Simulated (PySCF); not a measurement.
## Excited-state calculation, with input and output: C$_{10}$H$_{38}$F$_{4}$Mg$_{8}$O$_{4}$Se$_{11}$

The run: excited-state calculation of C$_{10}$H$_{38}$F$_{4}$Mg$_{8}$O$_{4}$Se$_{11}$. Method and program: TDDFT PBE/def2-SVP, vertical, gas phase, core orbitals frozen in the response (PySCF 2.14.0).

The geometry comes from this level: GFN1-xTB.

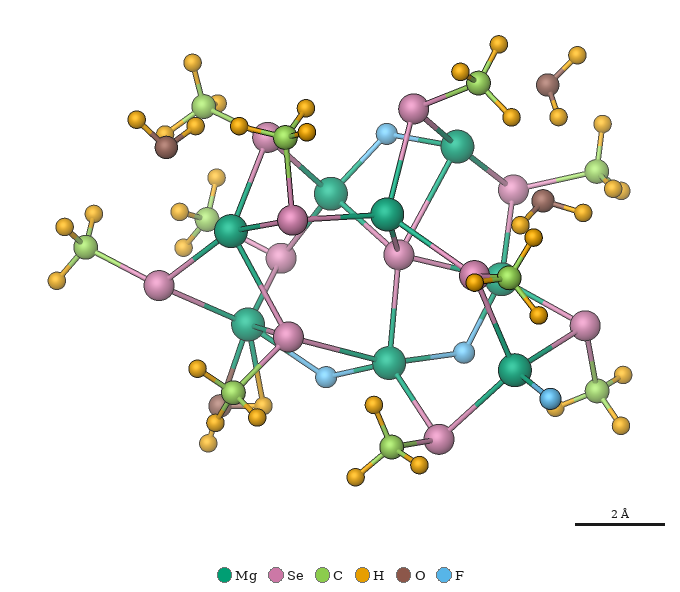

Fig. 1: The structure as given in the input (ball-and-stick view, seen at a tilt). Sticks mark near contacts.

## Input file
```
{"job": {"kind": "uv", "basis": "def2-SVP", "grid": 1, "kgrid": 0, "vcut": null, "nstates": 6, "ntriplets": 2, "tda": false, "delta": ["ip_vertical"], "pop": true, "xc": "PBE"}, "charge": 0, "multiplicity": 1}
Mg    -2.626103    -0.510317     0.924077
Mg    -2.864747     1.098518    -2.071933
Mg     0.020844    -0.906900    -2.276387
Mg     1.523506     0.736435     0.924226
Mg     1.900247    -2.611558    -0.376471
Mg    -1.204985    -1.051974     4.177390
Mg    -0.714570    -3.074838     1.421648
Mg     0.113393     2.803332    -1.741509
Se    -3.320981    -0.132963     3.227082
Se    -1.872565     2.069540     0.028824
Se    -0.270311    -0.857680     0.168406
Se    -2.237895    -0.958953    -3.335091
Se    -1.907827     3.278812    -3.057972
Se     1.564916     0.967637    -2.894289
Se     3.389531    -0.642110    -0.213241
Se     1.011149     0.011156     3.266254
Se     1.561173     3.174016     0.301749
Se     0.458891    -4.603828    -0.160442
Se    -0.740422    -3.479473     3.832715
C     -1.752454     3.917580    -4.912589
H     -1.399739     3.133561    -5.576958
H     -1.061308     4.754484    -4.944710
H     -2.733665     4.247882    -5.239892
C      3.401844     3.309005    -0.357466
H      4.039441     3.588727     0.475651
H      3.455547     4.075881    -1.123701
H      3.745357     2.363176    -0.773126
C      4.718414    -1.022944     1.173366
H      5.295605    -0.119978     1.348008
H      5.378482    -1.810122     0.823496
H      4.249694    -1.333895     2.104027
C     -2.027698    -0.238067    -5.139990
H     -1.609958     0.766409    -5.126980
H     -3.007486    -0.208199    -5.606891
H     -1.376182    -0.890665    -5.712285
C     -2.840971     3.771873     0.271125
H     -3.853015     3.690886    -0.116345
H     -2.321186     4.571198    -0.251342
H     -2.878428     3.998556     1.332027
C      1.372096     1.119220    -4.841485
H      0.671410     1.909493    -5.097682
H      1.028141     0.179985    -5.264394
H      2.344845     1.359610    -5.258817
C      1.328091    -5.853442     1.066424
H      1.486433    -5.410719     2.047615
H      2.283994    -6.155865     0.651664
H      0.686326    -6.723330     1.166281
C     -2.960488     1.763012     3.532945
H     -2.063753     2.095438     3.012715
H     -2.834279     1.917937     4.599887
H     -3.811528     2.339694     3.184413
C      1.940447     0.673546     4.865323
H      2.932211     0.234817     4.924716
H      1.358682     0.387200     5.737177
H      2.022278     1.755404     4.823071
C     -2.537706    -4.249043     3.963671
H     -3.230122    -3.750580     3.290084
H     -2.886885    -4.148312     4.986174
H     -2.479257    -5.302499     3.707207
O      3.784972    -3.954506     0.679884
H      3.468290    -3.599709     1.522580
H      4.546802    -4.504249     0.869456
O      1.985183    -2.636998     2.473479
H      1.735752    -1.666518     2.815985
H      1.995839    -3.142425     3.292081
O     -4.992896     1.306716    -2.152754
H     -5.945043     1.416958    -2.145827
H     -4.792574     0.601515    -1.494096
O      1.837798     4.058056    -3.119888
H      2.154807     3.135363    -3.205899
H      2.368046     4.603391    -3.703952
F     -2.565793    -2.499202     1.324019
F     -3.749012    -0.256850    -0.599265
F     -0.959724    -0.540379     5.853055
F      1.289380    -2.316834    -2.271463
```

The first line tells a small driver script what to run in PySCF; the rest is the geometry in Å.

Launch command:
```bash
OMP_NUM_THREADS=8 python <driver script> task.json out
```

## What the program printed
```
start: PBE on a coarse grid of 288294 points
cycle   1  E = -29111.5038717892  dE = -6.566e+00  |g| = 2.075e+00  |ddm| = 1.012e+01
cycle   2  E = -29103.0375279068  dE =  8.466e+00  |g| = 5.686e+00  |ddm| = 1.419e+01
cycle   3  E = -29111.6537249912  dE = -8.616e+00  |g| = 1.694e+00  |ddm| = 1.285e+01
cycle   4  E = -29112.3237588856  dE = -6.700e-01  |g| = 2.137e-01  |ddm| = 2.502e+00
cycle   5  E = -29112.3181794470  dE =  5.579e-03  |g| = 2.692e-01  |ddm| = 8.026e-01
cycle   6  E = -29112.3362104438  dE = -1.803e-02  |g| = 8.488e-02  |ddm| = 5.245e-01
cycle   7  E = -29112.3380157274  dE = -1.805e-03  |g| = 3.094e-02  |ddm| = 1.615e-01
cycle   8  E = -29112.3382848096  dE = -2.691e-04  |g| = 1.191e-02  |ddm| = 6.651e-02
cycle   9  E = -29112.3383048802  dE = -2.007e-05  |g| = 4.030e-03  |ddm| = 2.196e-02
final grid: 288294 points
cycle  10  E = -29112.3382881209  dE =  1.676e-05  |g| = 8.732e-03  |ddm| = 1.884e-02
cycle  11  E = -29112.3382077264  dE =  8.039e-05  |g| = 1.979e-02  |ddm| = 4.250e-02
cycle  12  E = -29112.3383099968  dE = -1.023e-04  |g| = 1.445e-03  |ddm| = 3.066e-02
cycle  13  E = -29112.3383075413  dE =  2.456e-06  |g| = 2.873e-04  |ddm| = 2.843e-03
cycle  14  E = -29112.3383076708  dE = -1.295e-07  |g| = 4.002e-05  |ddm| = 4.176e-04
converged SCF energy = -29112.3383076708

Static polarisability (au): isotropic 593.788, principal 544.574 567.408 669.383

Singlet excitations
state   eV       nm        f      main configurations
  1   3.7515    330.5   0.00074   H->L 0.95
  2   3.8236    324.3   0.00086   H-1->L 0.94
  3   3.8906    318.7   0.00080   H-2->L 0.98
  4   3.9389    314.8   0.00074   H-3->L 0.98
  5   3.9906    310.7   0.00113   H-4->L 0.99
  6   4.0735    304.4   0.00469   H->L+1 0.93

Triplet excitations (Tamm-Dancoff, eV): 3.6910 3.7749
```

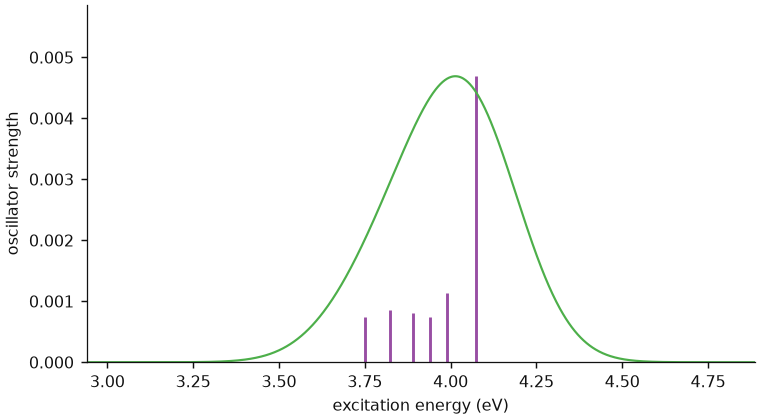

Fig. 2: Computed excitations as sticks (degenerate states added up, dark ones marked on the axis), with a Gaussian envelope of 0.35 eV full width at half maximum, scaled to the tallest. Of the 6 states the lowest lies at 3.75 eV (f = 0.001); the strongest line is at 4.07 eV, or 304 nm (f = 0.005).

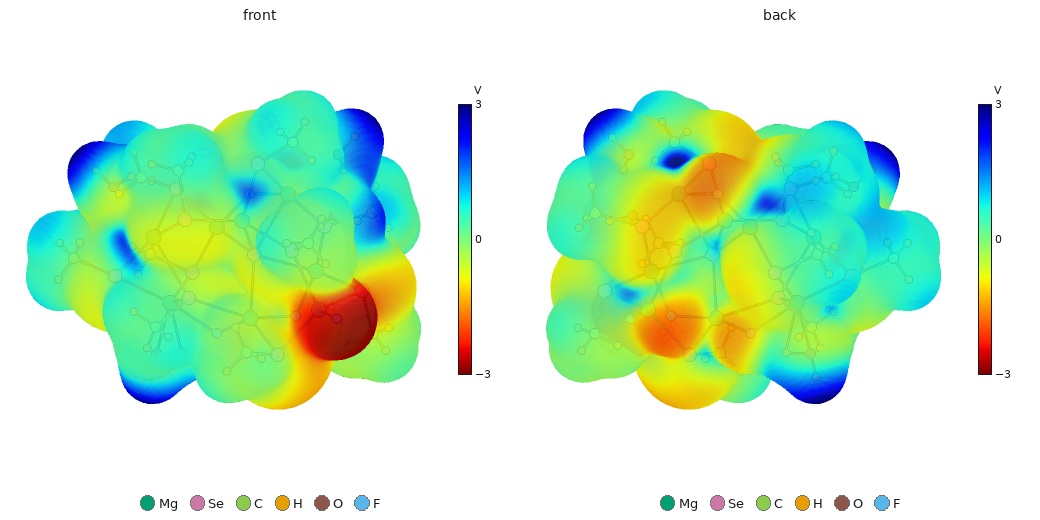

Fig. 3: The electrostatic potential painted on the density surface at 0.002 e/bohr³, seen at a tilt and from behind; red is negative and blue positive. A positive charge is drawn to the negative regions and a negative charge to the positive ones.

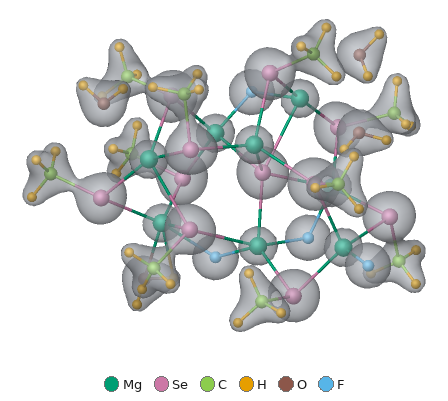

Fig. 4: Isosurface of the electron density at 0.8 e/Å³ (grey), seen face on. At this value the surface falls into 27 separate pieces. It is pinched off along the Mg···O (2.54 Å), Mg–F (1.77 Å) and Mg–O (2.14 Å) contacts. On the grid the lowest density along these lines, outside the cores, is 0.08 e/Å³ (Mg···O, 2.54 Å), 0.47 e/Å³ (Mg–F, 1.77 Å), 0.94 e/Å³ (C–Se, 1.95 Å) and 0.17 e/Å³ (Mg–O, 2.14 Å).

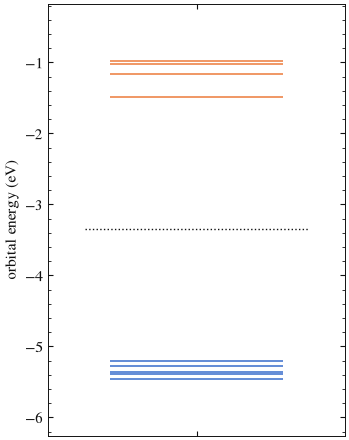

Fig. 5: Orbital energies near the frontier; the dotted line parts filled from empty levels, and levels within 0.02 eV of each other stand side by side. Highest filled −5.21 eV, lowest empty −1.48 eV, 3.73 eV apart.

## Summary

```tsv
quantity	value
outcome	converged
total energy	−29112.338308 hartree
HOMO	−5.21 eV
LUMO	−1.48 eV
dipole moment	10.46 D
mean polarisability	593.79 a.u.
lowest singlet excitation	3.75 eV
hardware	8 CPU threads, shared host
wall time	2.3 min (CPU time 11 min)
peak memory	5.8 GiB
```

## Notes

Spin–orbit coupling is left out, which matters for the heavy atoms. Checks after the run noted: ip_vertical: open-shell SCF did not converge.

Hardware: 8 threads of Arm Neoverse V2. The machine was shared with other jobs.
